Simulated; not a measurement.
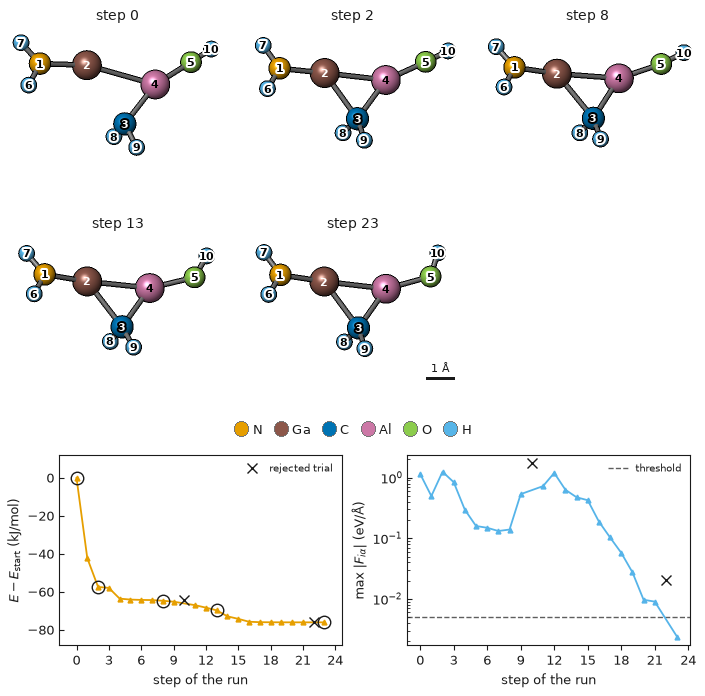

Frames of a relaxation of CH5AlGaNO, marked on the history of the run. The picture is a ball-and-stick view, seen at a tilt.

The start comes from GFN2-xTB.

All numbers below come from RKS PBE0-D4/def2-TZVP. Set-up: force threshold 0.005 eV/Å; at most 150 steps.

What happens along the run?

Answer. The largest moves after the best rigid fit, 0.37 Å, are those of H9 and H10. Largest moves by element: H 0.37 Å, Ga 0.31 Å, O 0.31 Å, Al 0.29 Å, N 0.23 Å, C 0.17 Å. Among the contacts that change: Ga2–C3 2.513 → 2.072 Å, Ga2–Al4 2.648 → 2.395 Å, N1–Ga2 1.885 → 1.812 Å, Al4–O5 1.651 → 1.692 Å. Among the angles between lasting bonds that change: Al4–O5–H10 179.1° → 124.3°, Ga2–Al4–O5 134.4° → 156.7°, C3–Al4–O5 161.3° → 140.0°. Over 21 accepted moves (23 points after the start) the energy falls by 76.0 kJ/mol. Largest force component: 1.2 eV/Å at the start, 0.0024 eV/Å at the end. The line search rejected the trial steps at points 10, 22 of the run, counted from 0. The run took 53 s on 4 threads of Intel Xeon 6975P-C (shared host). From step 0 to 2: H9 moves most (0.39 Å), energy −57.4 kJ/mol. From step 2 to 8: H6 moves most (0.16 Å), energy −7.29 kJ/mol. From step 8 to 13: H10 moves most (0.31 Å), energy −5.01 kJ/mol. From step 13 to 23: H10 moves most (0.17 Å), energy −6.34 kJ/mol.

```csv
step,"E − E(0), kJ/mol","largest force component, eV/Å",note
0,0.00,1.1521,
1,-42.28,0.4980,
2,-57.39,1.2532,
3,-57.90,0.8437,
4,-63.54,0.2956,
5,-64.05,0.1595,
6,-64.22,0.1490,
7,-64.30,0.1319,
8,-64.68,0.1394,
9,-65.16,0.5353,
10,-64.23,1.7205,rejected
11,-66.99,0.7258,
12,-68.28,1.1995,
13,-69.69,0.6326,
14,-72.85,0.4752,
15,-74.18,0.4248,
16,-75.70,0.1887,
17,-75.94,0.1032,
18,-75.98,0.0576,
19,-76.01,0.0275,
20,-76.02,0.0097,
21,-76.02,0.0090,
22,-76.02,0.0206,rejected
23,-76.03,0.0024,
```
